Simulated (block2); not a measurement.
**DMRG/ANO-RCC-MB run of I2 (SMILES II)**

Aim: the energy change on altering one bond length of I2 at DMRG/ANO-RCC-MB, from 2 runs. Input form: a Python script.

The calculation is run with block2 0.5.4.

3 further runs of the same task are left out: 1 that didn't finish, 2 set aside as unsound or not needed. Runs told in other sessions of the task aren't counted.

### 1 The structure to begin with

I2: 2 atoms, total charge 0, spin state singlet. As SMILES, `II`. Geometry: relaxed at GFN2-xTB.

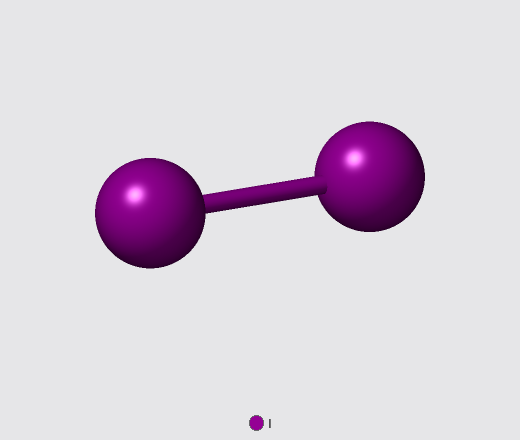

Viewed from a chosen angle; iodine purple.

### 2 The energy at DMRG/ANO-RCC-MB

mol.xyz reads:

```xyz
2
I2
I      0.000000     0.000000     0.000000
I      0.000000     0.000000     2.665010
```

run_dmrg.py reads:

```python
import numpy as np
from pyscf import cc, dft, gto, mcscf, mp, scf
from pyblock2._pyscf.ao2mo import integrals as itg
from pyblock2.driver.core import DMRGDriver, SymmetryTypes

geom = "mol.xyz"
mol = gto.M(
    atom=geom,
    basis="ano-rcc-mb",
    charge=0,
    spin=0,
    verbose=3,
)
print("nao                      = %d" % (mol.nao))
mf = scf.RHF(mol)
mf.conv_tol = 1e-10
mf.max_cycle = 200
mf.kernel()
if not mf.converged:
    mf = mf.newton().run(mf.mo_coeff, mf.mo_occ)
print("E(SCF)                   = %.10f" % (mf.e_tot))
ref = mf
pt = mp.MP2(ref, frozen=36).run()
mycc = cc.CCSD(ref, frozen=36)
mycc.max_cycle = 150
mycc.kernel()
print(f"E(MP2)                   = {pt.e_tot:.10f}")
if mycc.converged:
    print(f"CCSD total energy        = {mycc.e_tot:.10f}")
    print(f"E(CCSD(T))               = {mycc.e_tot + mycc.ccsd_t():.10f}")
    print("T1                       = %.4f" % (mycc.get_t1_diagnostic()))
ks = dft.RKS(mol, xc="m06l").set(conv_tol=1e-9, verbose=3).run()
if ks.converged:
    print(f"E(M06-L)                 = {ks.e_tot:.8f}")
ks = dft.RKS(mol, xc="tpssh").set(conv_tol=1e-9, verbose=3).run()
if ks.converged:
    print("E(TPSSh)                 = %.8f" % (ks.e_tot))
ks = dft.RKS(mol, xc="b3lyp").set(conv_tol=1e-9, verbose=3).run()
if ks.converged:
    print("E(B3LYP)                 = %.8f" % (ks.e_tot))
occ_no, mo = mcscf.addons.make_natural_orbitals(cc.CCSD(mf, frozen=36).run())
mf.mo_coeff = mo
ncas, n_elec, spin, ecore, h1e, g2e, orb_sym = itg.get_rhf_integrals(mf, ncore=36, ncas=18, pg_symm=False, g2e_symm=8)
drv = DMRGDriver(scratch="./tmp", symm_type=SymmetryTypes.SU2, stack_mem=1500 << 20, n_threads=1)
drv.initialize_system(n_sites=ncas, n_elec=n_elec, spin=spin, orb_sym=orb_sym)
mpo = drv.get_qc_mpo(h1e=h1e, g2e=g2e, ecore=ecore, iprint=0)
occs = np.array([1.8] * 17 + [0.2] * 1)
mps = drv.get_random_mps(tag="GS", bond_dim=200, nroots=1, occs=occs)
bond_dims = [200] * 2 + [400] * 3 + [600] * 3 + [800] * 4
noises = [0.001] * 2 + [0.0001] * 3 + [0.0001] * 3 + [1e-05] * 4 + [0]
thrds = [1e-09] * 12
e = drv.dmrg(mpo, mps, n_sweeps=18, tol=1e-06, bond_dims=bond_dims, noises=noises, thrds=thrds, iprint=1)
ms, dws, es = drv.get_dmrg_results()
print("max discarded weight     = %.3e" % (dws[-1]))
print(f"total energy             = {e:.10f}")
dm1 = drv.get_1pdm(mps)
print("occupation numbers       =", np.round(np.linalg.eigvalsh(dm1)[::-1], 5).tolist())
c_act = mf.mo_coeff[:, 36:54]
dm_ao = c_act @ dm1 @ c_act.T + 2 * mf.mo_coeff[:, :36] @ mf.mo_coeff[:, :36].T
print("dipole / D               =", np.round(scf.hf.dip_moment(mol, dm_ao, verbose=0), 4).tolist())
print("largest bipartite entropy = %.4f" % (max(drv.get_bipartite_entanglement(mps))))
csf, coef = drv.get_csf_coefficients(mps, cutoff=0.1, iprint=1)
print(f"c0^2                     = {np.max(np.abs(coef)) ** 2:.4f}")
ci = mcscf.CASCI(mf, 18, (17, 17))
ci.fix_spin_(ss=0)
ci.fcisolver.conv_tol = 1e-10
ci.fcisolver.max_cycle = 200
ci.kernel()
print(f"exact diagonalisation    = {ci.e_tot:.10f}")
```

Run with:

```sh
$ python run_dmrg.py
```

The log of the run:

```text
nao                      = 54
converged SCF energy = -13346.3434174445
E(SCF)                   = -13346.3434174445
E(RMP2) = -13346.3526559474  E_corr = -0.00923850290203582
E(SCS-RMP2) = -13346.354503648  E_corr = -0.011086203482443
E(CCSD) = -13346.35630965972  E_corr = -0.01289221517177783
E(MP2)                   = -13346.3526559474
CCSD total energy        = -13346.3563096597
CCSD(T) correction = -4.64590573278694e-20
E(CCSD(T))               = -13346.3563096597
T1                       = 0.0000
converged SCF energy = -13351.9664190011
E(M06-L)                 = -13351.96641900
converged SCF energy = -13351.6939560673
E(TPSSh)                 = -13351.69395607
converged SCF energy = -13352.4409725809
E(B3LYP)                 = -13352.44097258
E(CCSD) = -13346.35630965972  E_corr = -0.01289221517177783

Sweep =    0 | Direction =  forward | Bond dimension =  200 | Noise =  1.00e-03 | Dav threshold =  1.00e-09
Time elapsed =      0.527 | E =  -13346.3563014338 | DW = 8.98743e-21

Sweep =    1 | Direction = backward | Bond dimension =  200 | Noise =  1.00e-03 | Dav threshold =  1.00e-09
Time elapsed =      0.870 | E =  -13346.3563095938 | DE = -8.16e-06 | DW = 6.73639e-21

Sweep =    2 | Direction =  forward | Bond dimension =  400 | Noise =  1.00e-04 | Dav threshold =  1.00e-09
Time elapsed =      1.217 | E =  -13346.3563096624 | DE = -6.86e-08 | DW = 4.08156e-21

Sweep =    3 | Direction = backward | Bond dimension =  400 | Noise =  1.00e-04 | Dav threshold =  1.00e-09
Time elapsed =      1.559 | E =  -13346.3563096628 | DE = -3.20e-10 | DW = 7.63660e-21

Sweep =    4 | Direction =  forward | Bond dimension =  400 | Noise =  1.00e-04 | Dav threshold =  1.00e-09
Time elapsed =      1.905 | E =  -13346.3563096628 | DE = -1.14e-13 | DW = 1.42033e-20

Sweep =    5 | Direction = backward | Bond dimension =  600 | Noise =  1.00e-04 | Dav threshold =  1.00e-09
Time elapsed =      2.246 | E =  -13346.3563096628 | DE = 0.00e+00 | DW = 5.12021e-21

Sweep =    6 | Direction =  forward | Bond dimension =  600 | Noise =  1.00e-04 | Dav threshold =  1.00e-09
Time elapsed =      2.599 | E =  -13346.3563096628 | DE = -5.68e-14 | DW = 1.29684e-20

Sweep =    7 | Direction = backward | Bond dimension =  600 | Noise =  1.00e-04 | Dav threshold =  1.00e-09
Time elapsed =      2.945 | E =  -13346.3563096628 | DE = -5.68e-14 | DW = 4.94020e-21

Sweep =    8 | Direction =  forward | Bond dimension =  800 | Noise =  1.00e-05 | Dav threshold =  1.00e-09
Time elapsed =      3.290 | E =  -13346.3563096628 | DE = -5.68e-14 | DW = 8.55717e-21

Sweep =    9 | Direction = backward | Bond dimension =  800 | Noise =  1.00e-05 | Dav threshold =  1.00e-09
Time elapsed =      3.628 | E =  -13346.3563096628 | DE = 2.27e-13 | DW = 9.40980e-21

Sweep =   10 | Direction =  forward | Bond dimension =  800 | Noise =  1.00e-05 | Dav threshold =  1.00e-09
Time elapsed =      3.965 | E =  -13346.3563096628 | DE = -5.68e-14 | DW = 8.38544e-21

Sweep =   11 | Direction = backward | Bond dimension =  800 | Noise =  1.00e-05 | Dav threshold =  1.00e-09
Time elapsed =      4.307 | E =  -13346.3563096628 | DE = 0.00e+00 | DW = 6.82594e-21

Sweep =   12 | Direction =  forward | Bond dimension =  800 | Noise =  0.00e+00 | Dav threshold =  1.00e-07
Time elapsed =      4.606 | E =  -13346.3563096628 | DE = 5.68e-14 | DW = 2.11893e-21

max discarded weight     = 2.119e-21
total energy             = -13346.3563096628
occupation numbers       = [2.0, 2.0, 2.0, 2.0, 2.0, 2.0, 2.0, 2.0, 2.0, 2.0, 1.99962, 1.99962, 1.99892, 1.99805, 1.99685, 1.99685, 1.98073, 0.02937]
dipole / D               = [0.0, -0.0, -0.0]
largest bipartite entropy = 0.0766
mps center changed (temporarily)
DTRIE T =      0.001
Number of CSF =          1 (cutoff =       0.1)
Sum of weights of included CSF =    0.985316009235712

CSF          0 222222222222222220  =   -0.992630852450049
c0^2                     = 0.9853
CASCI E = -13346.3563096632  E(CI) = -279.175569731629  S^2 = 0.0000000
exact diagonalisation    = -13346.3563096632
```

Wall time 43 s (1 thread of Arm Neoverse V2, shared host); peak memory 0.32 GiB.

### 3 The distorted shape: a single-point energy at DMRG/ANO-RCC-MB

job.py reads:

```python
import numpy as np
from pyscf import cc, dft, gto, mcscf, mp, scf
from pyblock2._pyscf.ao2mo import integrals as itg
from pyblock2.driver.core import DMRGDriver, SymmetryTypes

mol = gto.M(atom=[
    ("I", (0.000000, 0.000000, -0.799490)),
    ("I", (0.000000, 0.000000, 2.665010)),
], basis="ano-rcc-mb", verbose=4)
print("basis functions         : %d" % (mol.nao))
mf = scf.RHF(mol)
mf.conv_tol = 1e-10
mf.max_cycle = 200
mf.kernel()
if not mf.converged:
    mf = mf.newton().run(mf.mo_coeff, mf.mo_occ)
print("reference energy        : %.10f" % (mf.e_tot))
# MP2, CCSD and CCSD(T) with the same frozen core
ref = mf
pt = mp.MP2(ref, frozen=36).run()
mycc = cc.CCSD(ref, frozen=36)
mycc.max_cycle = 150
mycc.kernel()
print(f"MP2 total energy        : {pt.e_tot:.10f}")
if mycc.converged:
    print(f"CCSD total energy       : {mycc.e_tot:.10f}")
    print(f"E(CCSD(T))              : {mycc.e_tot + mycc.ccsd_t():.10f}")
    print("T1                      : %.4f" % (mycc.get_t1_diagnostic()))
# a few density functionals on the same geometry and basis
ks = dft.RKS(mol, xc="m06l").set(conv_tol=1e-9, verbose=3).run()
if ks.converged:
    print("E(M06-L)                : %.8f" % (ks.e_tot))
ks = dft.RKS(mol, xc="tpssh").set(conv_tol=1e-9, verbose=3).run()
if ks.converged:
    print(f"E(TPSSh)                : {ks.e_tot:.8f}")
ks = dft.RKS(mol, xc="b3lyp").set(conv_tol=1e-9, verbose=3).run()
if ks.converged:
    print(f"E(B3LYP)                : {ks.e_tot:.8f}")
ncas, n_elec, spin, ecore, h1e, g2e, orb_sym = itg.get_rhf_integrals(mf, ncore=36, ncas=18, pg_symm=False, g2e_symm=1)
dmrg = DMRGDriver(scratch="./tmp", symm_type=SymmetryTypes.SU2, stack_mem=1500 << 20, n_threads=1)
# orbital ordering
idx = dmrg.orbital_reordering(h1e, g2e, method="fiedler")
print("orbital order:", idx.tolist())
h1e = h1e[np.ix_(idx, idx)]
g2e = g2e[np.ix_(idx, idx, idx, idx)]
orb_sym = np.array(orb_sym)[idx]
dmrg.initialize_system(n_sites=ncas, n_elec=n_elec, spin=spin, orb_sym=orb_sym)
mpo = dmrg.get_qc_mpo(h1e=h1e, g2e=g2e, ecore=ecore, iprint=0)
occs = np.array([1.8] * 17 + [0.2] * 1)[idx]
psi = dmrg.get_random_mps(tag="GS", bond_dim=400, nroots=1, occs=occs)
bond_dims = [400] * 3 + [800] * 2
noises = [0.0001] * 3 + [1e-05] * 2 + [0]
thrds = [1e-09] * 5
e = dmrg.dmrg(mpo, psi, n_sweeps=11, tol=1e-07, bond_dims=bond_dims, noises=noises, thrds=thrds, iprint=2)
ms, dws, es = dmrg.get_dmrg_results()
print("discarded weight        : %.3e" % (dws[-1]))
print(f"final energy            : {e:.10f}")
dm1 = dmrg.get_1pdm(psi)
print("NOONs                   :", np.round(np.linalg.eigvalsh(dm1)[::-1], 5).tolist())
c_act = mf.mo_coeff[:, 36:54][:, idx]
dm_ao = c_act @ dm1 @ c_act.T + 2 * mf.mo_coeff[:, :36] @ mf.mo_coeff[:, :36].T
print("dipole moment (debye)   :", np.round(scf.hf.dip_moment(mol, dm_ao, verbose=0), 4).tolist())
print("largest bipartite entropy: %.4f" % (max(dmrg.get_bipartite_entanglement(psi))))
# exact diagonalisation in the same space
ci = mcscf.CASCI(mf, 18, (17, 17))
ci.fix_spin_(ss=0)
ci.fcisolver.conv_tol = 1e-10
ci.fcisolver.max_cycle = 200
ci.kernel()
print(f"E(FCI)                  : {ci.e_tot:.10f}")
```

Run with:

```sh
$ python job.py
```

The log of the run:

```text
[INPUT] verbose = 4
[INPUT] num. atoms = 2
[INPUT] num. electrons = 106
[INPUT] charge = 0
[INPUT] spin (= nelec alpha-beta = 2S) = 0
[INPUT] symmetry False subgroup None
[INPUT] Mole.unit = angstrom
[INPUT] Symbol           X                Y                Z      unit          X                Y                Z       unit  Magmom
[INPUT]  1 I      0.000000000000   0.000000000000  -0.799490000000 AA    0.000000000000   0.000000000000  -1.510817139329 Bohr   0.0
[INPUT]  2 I      0.000000000000   0.000000000000   2.665010000000 AA    0.000000000000   0.000000000000   5.036139019227 Bohr   0.0

nuclear repulsion = 429.054347084509
number of shells = 6
number of NR pGTOs = 288
number of NR cGTOs = 54
basis = ano-rcc-mb
ecp = {}
CPU time:         0.49
basis functions         : 54

******** <class 'pyscf.scf.hf.RHF'> ********
method = RHF
initial guess = minao
damping factor = 0
level_shift factor = 0
DIIS = <class 'pyscf.scf.diis.CDIIS'>
diis_start_cycle = 1
diis_space = 8
diis_damp = 0
SCF conv_tol = 1e-10
SCF conv_tol_grad = None
SCF max_cycles = 200
direct_scf = True
direct_scf_tol = 1e-13
chkfile to save SCF result = tmpat6_nsjc
max_memory 1800 MB (current use 157 MB)
Set gradient conv threshold to 1e-05
Initial guess from minao.
init E= -13346.0091523647
  HOMO = -0.295182073335742  LUMO = -0.21154884617809  gap/eV = 2.27578
[... 78 lines left out ...]
converged SCF energy = -13351.5781651792
[... 42 lines left out ...]
 --> Site =    8-   9 .. Mmps =   23 Ndav =   2 E = -13346.2803228077 Error = 1.94e-24 FLOPS = 7.47e+08 Tdav = 0.00 T = 0.06
[... 18 lines left out ...]
 <-- Site =   15-  16 .. Mmps =    6 Ndav =   1 E = -13346.2803417782 Error = 0.00e+00 FLOPS = 1.77e+08 Tdav = 0.00 T = 0.01
[... 9 lines left out ...]
 <-- Site =    5-   6 .. Mmps =   21 Ndav =   5 E = -13346.2803437201 Error = 3.34e-21 FLOPS = 1.23e+09 Tdav = 0.00 T = 0.02
[... 18 lines left out ...]
 --> Site =    4-   5 .. Mmps =   14 Ndav =   6 E = -13346.2805817608 Error = 9.36e-25 FLOPS = 1.06e+09 Tdav = 0.00 T = 0.01
[... 9 lines left out ...]
 --> Site =   14-  15 .. Mmps =   17 Ndav =   1 E = -13346.2805829318 Error = 1.17e-20 FLOPS = 3.08e+08 Tdav = 0.00 T = 0.01
[... 18 lines left out ...]
 <-- Site =    9-  10 .. Mmps =   18 Ndav =   1 E = -13346.2805829318 Error = 5.51e-21 FLOPS = 6.72e+08 Tdav = 0.00 T = 0.08
[... 18 lines left out ...]
 --> Site =    0-   1 .. Mmps =    3 Ndav =   1 E = -13346.2805829395 Error = 0.00e+00 FLOPS = 2.94e+07 Tdav = 0.00 T = 0.00
[... 9 lines left out ...]
 --> Site =   10-  11 .. Mmps =   23 Ndav =   1 E = -13346.2805829395 Error = 6.89e-27 FLOPS = 6.97e+08 Tdav = 0.00 T = 0.02
[... 18 lines left out ...]
 <-- Site =   13-  14 .. Mmps =    6 Ndav =   1 E = -13346.2805829395 Error = 2.39e-22 FLOPS = 5.28e+08 Tdav = 0.00 T = 0.01
[... 4 lines left out ...]
 <-- Site =    8-   9 .. Mmps =   11 Ndav =   1 E = -13346.2805829395 Error = 9.08e-25 FLOPS = 5.31e+08 Tdav = 0.00 T = 0.06
 <-- Site =    7-   8 .. Mmps =   10 Ndav =   1 E = -13346.2805829395 Error = 4.19e-25 FLOPS = 7.55e+08 Tdav = 0.00 T = 0.02
 <-- Site =    6-   7 .. Mmps =   10 Ndav =   1 E = -13346.2805829395 Error = 5.46e-22 FLOPS = 4.86e+08 Tdav = 0.00 T = 0.02
 <-- Site =    5-   6 .. Mmps =    9 Ndav =   1 E = -13346.2805829395 Error = 2.37e-23 FLOPS = 4.14e+08 Tdav = 0.00 T = 0.01
 <-- Site =    4-   5 .. Mmps =    9 Ndav =   1 E = -13346.2805829395 Error = 6.38e-23 FLOPS = 2.95e+08 Tdav = 0.00 T = 0.01
 <-- Site =    3-   4 .. Mmps =    7 Ndav =   1 E = -13346.2805829395 Error = 8.28e-26 FLOPS = 1.76e+08 Tdav = 0.00 T = 0.01
 <-- Site =    2-   3 .. Mmps =    6 Ndav =   1 E = -13346.2805829395 Error = 1.29e-21 FLOPS = 8.98e+07 Tdav = 0.00 T = 0.01
 <-- Site =    1-   2 .. Mmps =    5 Ndav =   1 E = -13346.2805829395 Error = 2.12e-22 FLOPS = 3.41e+07 Tdav = 0.00 T = 0.00
 <-- Site =    0-   1 .. Mmps =    4 Ndav =   1 E = -13346.2805829395 Error = 1.61e-22 FLOPS = 6.72e+06 Tdav = 0.00 T = 0.00
Time elapsed =      1.998 | E =  -13346.2805829395 | DE = -1.14e-13 | DW = 1.29313e-21
Time sweep =        0.289 | 1.89 MFLOP/SWP
 | Dmem = 207 KB (0%) | Imem = 9.57 KB (97%) | Hmem = 2.53 MB | Wmem = 888 B | Pmem = 0 B
 | Tread = 0.002 | Twrite = 0.003 | Tfpread = 0.001 | Tfpwrite = 0.001 | Tmporead = 0.000
 | data = 468 KB | cpsd = 305 KB | Tasync = 0.000
 | Trot = 0.004 | Tctr = 0.000 | Tint = 0.001 | Tmid = 0.000 | Tdctr = 0.002 | Tdiag = 0.004 | Tinfo = 0.006
 | Teff = 0.240 | Tprt = 0.000 | Teig = 0.004 | Tblk = 0.272 | Tmve = 0.016 | Tdm = 0.000 | Tsplt = 0.001 | Tsvd = 0.000 | Torth = 0.000

discarded weight        : 1.293e-21
final energy            : -13346.2805829395
NOONs                   : [2.0, 2.0, 2.0, 2.0, 2.0, 2.0, 2.0, 2.0, 2.0, 2.0, 1.99997, 1.99997, 1.99869, 1.99664, 1.99661, 1.99551, 1.77231, 0.24031]
dipole moment (debye)   : [-0.0, -0.0, 0.0001]
largest bipartite entropy: 0.4099

******** <class 'pyscf.mcscf.casci.CASCI'> ********
CAS (17e+17e, 18o), ncore = 36, nvir = 0
natorb = False
canonicalization = True
sorting_mo_energy = False
max_memory 1800 MB (current use 355 MB)
******** <class 'pyscf.fci.addons.SpinPenaltyFCISolver'> ********
max. cycles = 200
conv_tol = 1e-10
davidson only = True
linear dependence = 1e-12
level shift = 0.001
max iter space = 12
max_memory 1800 MB
nroots = 1
pspace_size = 400
spin = None
Density matrix diagonal elements [1.99999032 1.99998394 1.99999723 1.99999723 1.99999472 1.99999472
 2.         2.         2.         2.         1.96904039 1.99250062
 1.99997237 1.99997237 1.80196757 1.99663999 1.99663999 0.24330857]
CASCI converged
CASCI E = -13346.2805829425  E(CI) = -265.930659032119  S^2 = 0.0000000
E(FCI)                  : -13346.2805829425
```

Wall time 57 s (1 thread of Arm Neoverse V2, shared host); peak memory 0.3 GiB.

### 4 Summary of results

Level: DMRG/ANO-RCC-MB, 36 core orbitals frozen.

| quantity | value |
| --- | --- |
| run 1, DMRG/ANO-RCC-MB: total energy | -13346.35631 Eh |
| run 1, DMRG/ANO-RCC-MB: dipole moment (of the density that the program reports) | 0.00 D |
| run 1, DMRG/ANO-RCC-MB: T1 diagnostic of the CCSD step | 0.000 |
| distorted shape: total energy | -13346.28058 Eh |
| distorted shape: dipole moment (of the density that the program reports) | 0.00 D |
| distorted shape: T1 diagnostic of the CCSD step | 0.007 |
| energy change with the I1–I2 bond stretched from 2.665 to 3.465 Å | 2.061 eV |

**Reading.** With the I1–I2 bond stretched from 2.665 to 3.465 Å the energy rises by 2.06 eV (199 kJ/mol). The first shape isn't relaxed at this level, so the change isn't measured from a minimum. The minimal basis adds a large error of its own. The basis (run 1, DMRG/ANO-RCC-MB) was made for a relativistic Hamiltonian, but the run is non-relativistic. The basis (distorted shape) was made for a relativistic Hamiltonian, but the run is non-relativistic.
